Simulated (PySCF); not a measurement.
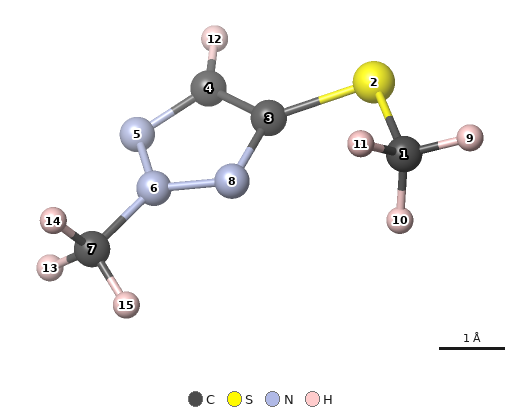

Figure 1. The structure as given in the input (ball-and-stick view, seen at a tilt; atoms are numbered from 1 in the order of the input). Bond lengths as drawn: C–C 1.41 Å, C–H 1.07 to 1.09 Å, C–N 1.32 to 1.43 Å, C–S 1.74 to 1.81 Å and N–N 1.31 to 1.32 Å.

# C₄H₇N₃S: excited-state calculation

- system: C₄H₇N₃S
- method: TDDFT B3LYP/def2-SVPD, vertical, gas phase, core orbitals frozen in the response (PySCF 2.14.0)

The geometry comes from this level: GFN2-xTB. It belongs to a series of runs on one base structure; here: B3LYP/def2-SVPD; 3 states.

### Input
```
{"job": {"kind": "uv", "xc": "B3LYP", "basis": "def2-SVPD", "nstates": 3, "ntriplets": 5, "tda": false}, "charge": 0, "multiplicity": 1}
C     -2.718887     0.534715    -0.455862
S     -2.250120    -1.151709     0.023022
C     -0.540624    -0.917256     0.228866
C      0.431553    -1.864013     0.594953
N      1.600392    -1.247646     0.618636
N      1.342956    -0.007376     0.285356
C      2.353511     1.002097     0.214686
N      0.073444     0.248306     0.042359
H     -3.792323     0.525801    -0.612855
H     -2.197652     0.801926    -1.369292
H     -2.451591     1.217653     0.343809
H      0.321281    -2.902072     0.821857
H      3.293034     0.532076    -0.069057
H      2.474480     1.493678     1.182816
H      2.056132     1.741809    -0.525897
```

The first line tells a small driver script what to run in PySCF; the rest is the geometry in Å.

Run as:
```bash
OMP_NUM_THREADS=1 python <driver script> task.json out
```

### Log
```
coarse grid: 13496 points
cycle   1  E = -718.5879297262  dE =  1.357e+00  |g| = 4.803e-01  |ddm| = 6.543e+00
cycle   2  E = -718.5066882807  dE =  8.124e-02  |g| = 8.106e-01  |ddm| = 1.981e+00
cycle   3  E = -718.6381079423  dE = -1.314e-01  |g| = 1.195e-01  |ddm| = 1.017e+00
cycle   4  E = -718.6404675891  dE = -2.360e-03  |g| = 6.809e-02  |ddm| = 3.413e-01
cycle   5  E = -718.6415417633  dE = -1.074e-03  |g| = 1.655e-02  |ddm| = 1.148e-01
cycle   6  E = -718.6416023558  dE = -6.059e-05  |g| = 4.609e-03  |ddm| = 2.780e-02
cycle   7  E = -718.6416059715  dE = -3.616e-06  |g| = 2.447e-03  |ddm| = 1.030e-02
final grid: 127160 points
cycle   8  E = -718.7271069026  dE = -3.356e-05  |g| = 8.095e-03  |ddm| = 1.128e-01
cycle   9  E = -718.7270664116  dE =  4.049e-05  |g| = 1.547e-02  |ddm| = 4.556e-02
cycle  10  E = -718.7271219206  dE = -5.551e-05  |g| = 2.063e-03  |ddm| = 3.085e-02
cycle  11  E = -718.7271229133  dE = -9.926e-07  |g| = 2.635e-04  |ddm| = 3.114e-03
cycle  12  E = -718.7271229279  dE = -1.466e-08  |g| = 1.375e-04  |ddm| = 6.821e-04
cycle  13  E = -718.7271229320  dE = -4.097e-09  |g| = 5.823e-05  |ddm| = 2.703e-04
cycle  14  E = -718.7271229327  dE = -7.108e-10  |g| = 1.867e-05  |ddm| = 1.067e-04
```

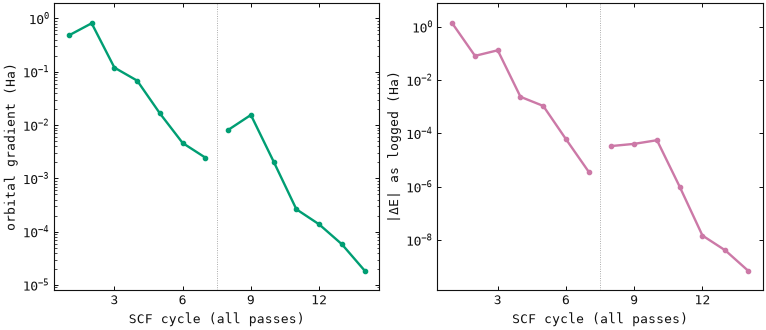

Figure 2. Convergence of the self-consistent field: orbital gradient and size of the energy change against the SCF cycle. The dotted line marks the change from a coarse to the final integration grid. The first 7 cycles use a coarse grid, the final grid takes over at cycle 8, and the field converges after 14 cycles in all.

```
converged SCF energy = -718.7271229327

Static polarisability (au): isotropic 90.183, principal 60.685 91.694 118.170

Singlet excitations
state   eV       nm        f      main configurations
  1   5.0355    246.2   0.10067   H->L 0.97
  2   5.0734    244.4   0.00036   H->L+1 0.93
  3   5.7321    216.3   0.00267   H->L+2 0.70, H->L+3 0.23

Triplet excitations (Tamm-Dancoff, eV): 4.0191 4.7541 4.9864 5.5060 5.5122
```

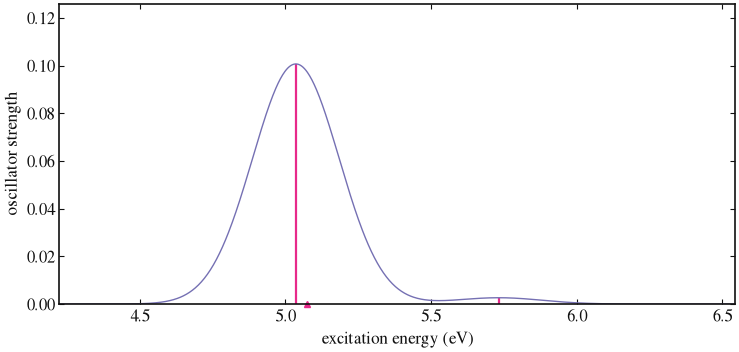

Figure 3. Computed excitations as sticks (degenerate states added up, dark ones marked on the axis), with a Gaussian envelope of 0.35 eV full width at half maximum, scaled to the tallest. Of the 3 states the lowest lies at 5.04 eV (f = 0.101); the strongest line is at 5.04 eV, or 246 nm (f = 0.101).

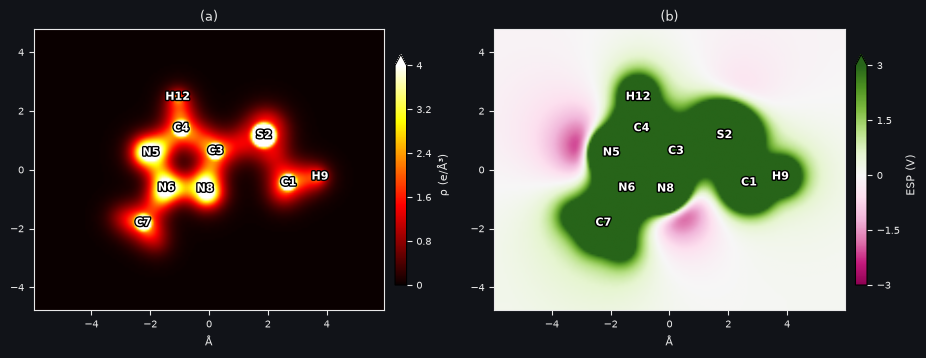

Figure 4. (a) total electron density; (b) molecular electrostatic potential on the plane of atoms S2, C3 and C4. Atoms in the plane: C, S, N and H. N–N (1.31 Å): ρ is about 2.8 e/Å³ halfway. C–S (1.74 Å): ρ at the midpoint is about 1.4 e/Å³. C–H (1.07 Å): ρ is about 2.1 e/Å³ halfway.

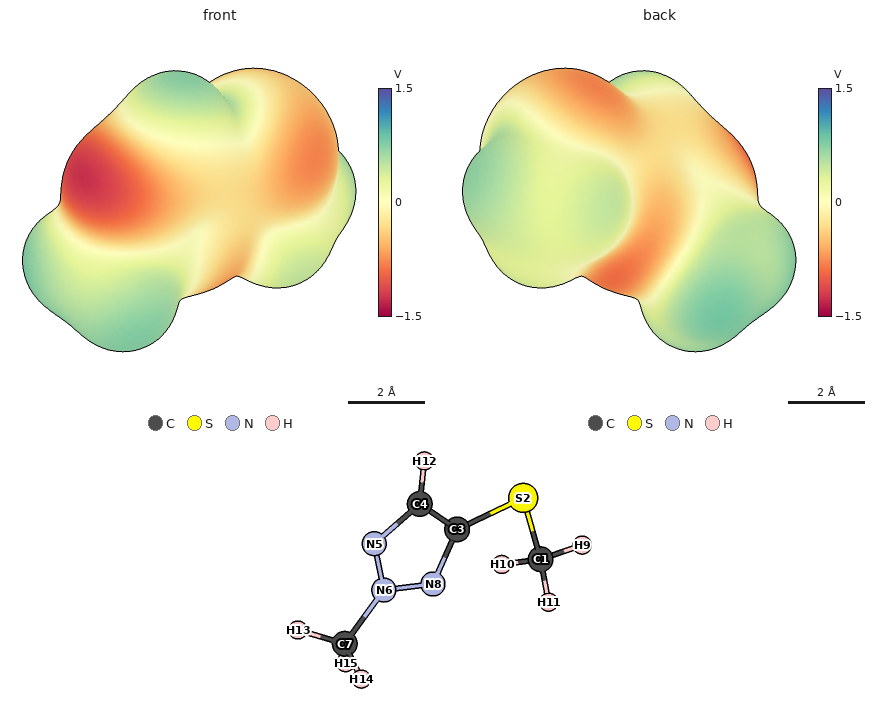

Figure 5. The electrostatic potential painted on the density surface at 0.001 e/bohr³, seen at a tilt and from behind; the colour scale runs from red (negative) to blue (positive). The bare structure is drawn below in the same view. A positive charge is drawn to the negative regions and a negative charge to the positive ones. Its dipole moment is 1.89 D.

### Summary

- outcome: converged
- total energy: −718.727123 hartree
- HOMO: −6.02 eV
- LUMO: −0.42 eV
- dipole moment: 1.89 D
- mean polarisability: 90.18 a.u.
- lowest singlet excitation: 5.04 eV
- hardware: 1 CPU thread, shared host
- wall time: 39 s
- peak memory: 0.88 GiB

### Notes

Settings chosen away from the usual ones: B3LYP/def2-SVPD; 3 states.

Hardware used: one thread of Intel Xeon Platinum 8488C. The machine was shared with other jobs.
